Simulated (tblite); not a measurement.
# Run report: B6SiH12, relaxed scan

System: B6SiH12 (nido-B6H10 (SiH3 for H, site a on B)).
Method: GFN2-xTB relaxed scan under a harmonic restraint, gas phase (tblite 0.8.0).

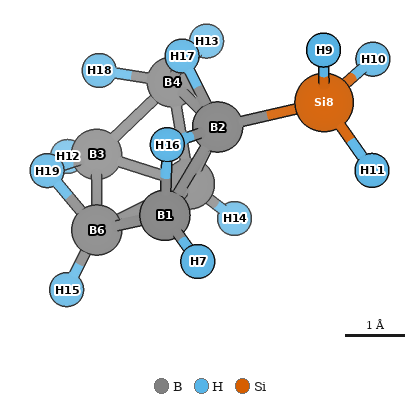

Figure 1. The input geometry (ball-and-stick view, seen at a tilt; atoms are numbered from 1 in the order of the input). Bond lengths as drawn: B–B 1.60 to 1.87 Å, B–H 1.17 to 1.38 Å, B–Si 1.96 Å and H–Si 1.47 to 1.49 Å.

Input
```
{"job": {"xc": "GFN2-xTB", "basis": "xTB", "coordinate": [["d", [16, 1], 1], ["d", [16, 4], -1]], "kind": "drive"}, "charge": 0, "multiplicity": 1}
B     -0.580216    -1.291509    -0.645689
B     -0.725686     0.152181     0.383283
B      1.575553     0.303343    -1.317617
B      0.674987     1.283443    -0.060158
B      0.904950    -0.453571     0.102230
B      0.703083    -1.197310    -1.604155
H     -1.152085    -2.250329    -0.266298
Si    -1.721250     0.249730     2.071611
H     -3.061390     0.868691     1.903296
H     -1.077884     1.087491     3.102091
H     -1.998750    -1.039140     2.725516
H      2.686914     0.538291    -1.614760
H      1.149407     2.058407     0.687773
H      1.560114    -0.957548     0.939779
H      1.316714    -2.065946    -2.110939
H     -1.432337    -0.253763    -0.641423
H     -0.605453     1.445861    -0.083359
H      0.930344     1.615713    -1.248263
H      0.843205    -0.084815    -2.330361
```

The first line tells a small driver script what to run in tblite; the rest is the geometry in Å.

Run on 1 CPU thread, shared host.

Launched with:
```bash
OMP_NUM_THREADS=1 python <driver script> task.json out
```

Output
```
point  coordinate     E/eV
  0     -0.886     -412.38841
  1     -0.744     -412.42997
  2     -0.609     -412.43021
  3     -0.471     -412.39331
  4     -0.328     -412.32641
  5     -0.183     -412.23878
  6     -0.036     -412.14093
```

Results in brief

```csv
quantity,value
outcome,converged
wall time,0.95 s
peak memory,0.18 GiB
```

Hardware used: one thread of Arm Neoverse V2. The machine was shared with other jobs.
